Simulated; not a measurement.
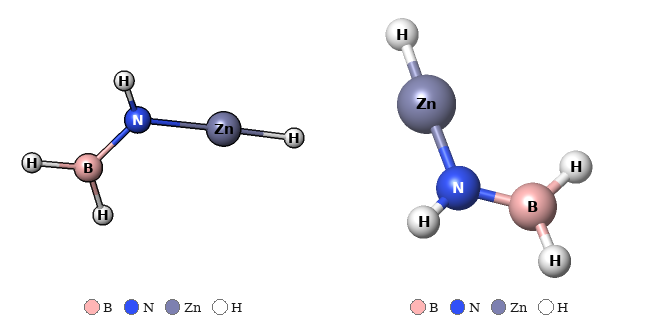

Both panels show the same species.

The geometry was computed by an optimisation with PBE0-D4/def2-TZVP. No frequency run is at hand to confirm it as a minimum.

**What is the molecular formula?**

BH4NZn, 7 atoms: 1 boron, 4 hydrogen, 1 nitrogen and 1 zinc.

**How many bonds of each kind are drawn?**

2 B–H, 1 B–N, 1 Zn–H, 1 N–Zn, 1 N–H. Sticks follow a distance rule.

**How many atoms are distinct by symmetry?**

7: 1 B, 1 N, 1 Zn, 1 H, 1 H, 1 H, 1 H.

**Which point group does it belong to?**

Cs.

The parts below concern this one geometry. Atoms keep their numbers from picture to picture.

### Geometry

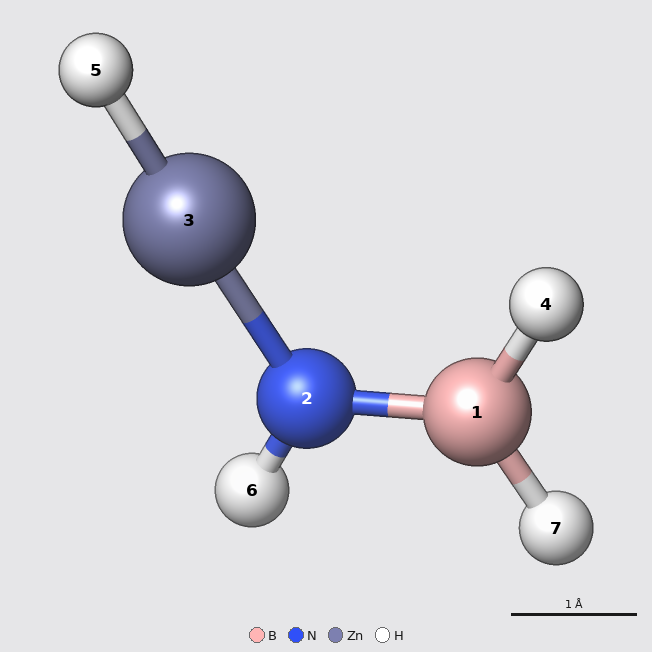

Numbered structure. No frequency run is at hand to confirm it as a minimum.

**Describe the coordination of atom 1.**

B1 has 3 neighbours (N2 at 1.39, H4 at 1.21, H7 at 1.20 Å); the arrangement is trigonal planar.

**How are the neighbours of atom 3 arranged?**

Zn3 has 2 neighbours (N2 at 1.84, H5 at 1.52 Å); the arrangement is linear.

**How are the neighbours of atom 2 arranged?**

N2 has 3 neighbours (B1 at 1.39, Zn3 at 1.84, H6 at 1.01 Å); the arrangement is trigonal planar.

### Electronic properties

No frequency run is at hand to confirm it as a minimum. Level of theory: RKS PBE0-D4/def2-TZVPP.

Computed properties:

- HOMO energy (Kohn–Sham orbital): −8.14 eV
- LUMO energy (Kohn–Sham orbital): −0.49 eV
- HOMO–LUMO gap: 7.64 eV
- dispersion correction: −8.2 kJ/mol

### Dipole moment

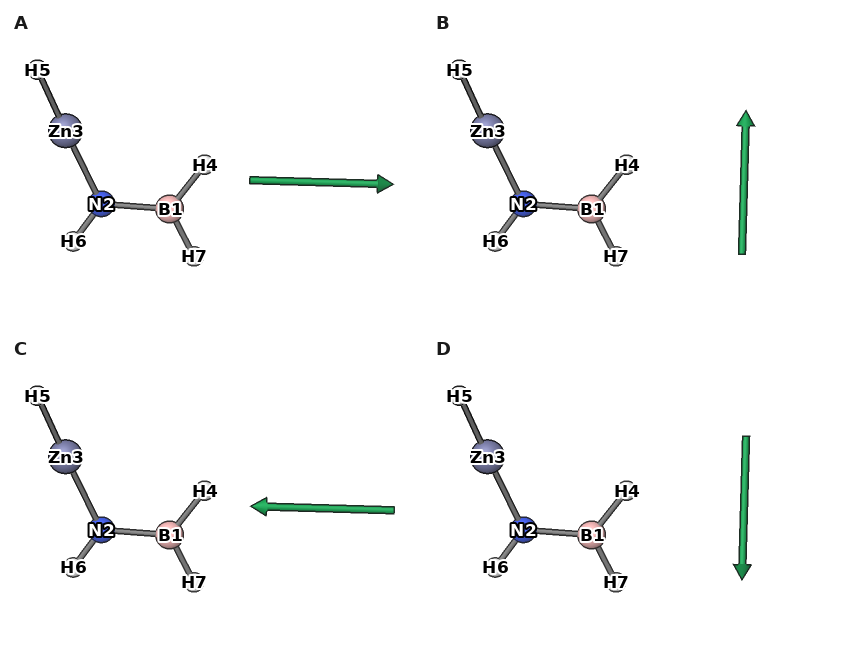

The same molecule four times, each with an arrow. No frequency run is at hand to confirm it as a minimum. Method: RKS PBE0-D4/def2-TZVP.

**Which arrow points along the dipole moment, from the negative to the positive end?**

C. The dipole moment is 1.98 D; it points from the side of H4, H7 to the side of H5 (the outermost atoms at the two ends).

### Charges

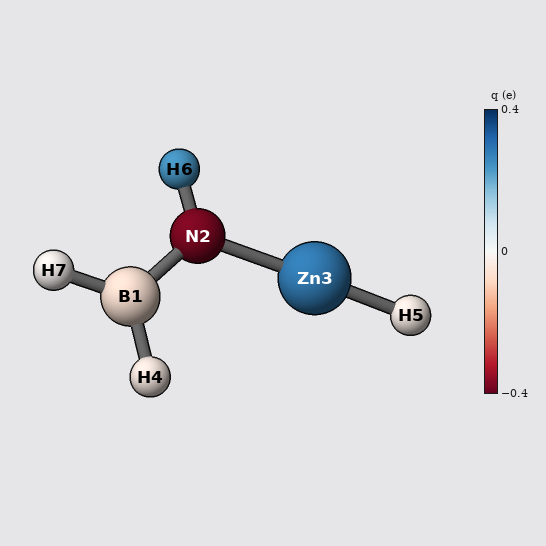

Atoms are coloured by their Mulliken charges. No frequency run is at hand to confirm it as a minimum. Level of theory: RKS PBE0-D4/def2-TZVP.

List the Mulliken charges.

```
atom  value (e)
  B1      −0.06
  N2      −0.37
 Zn3       0.27
  H4      −0.03
  H5      −0.03
  H6       0.23
  H7      −0.01
```

Mulliken values depend strongly on the basis set and can even reverse the polarity of a bond.

Wall times with 7 atoms in the input: PBE0-D4/def2-TZVPP, 2.8 s; PBE0-D4/def2-TZVP, 23 s. They ran on 2 threads of Arm Neoverse V1. Launch command: `dft run in.yaml --threads 2 --pin off --events-out ev --progress --plain --max-ram 4352MiB`. The times give a sense of scale, and aren't a controlled comparison. The hosts were shared, and the program was a development build.
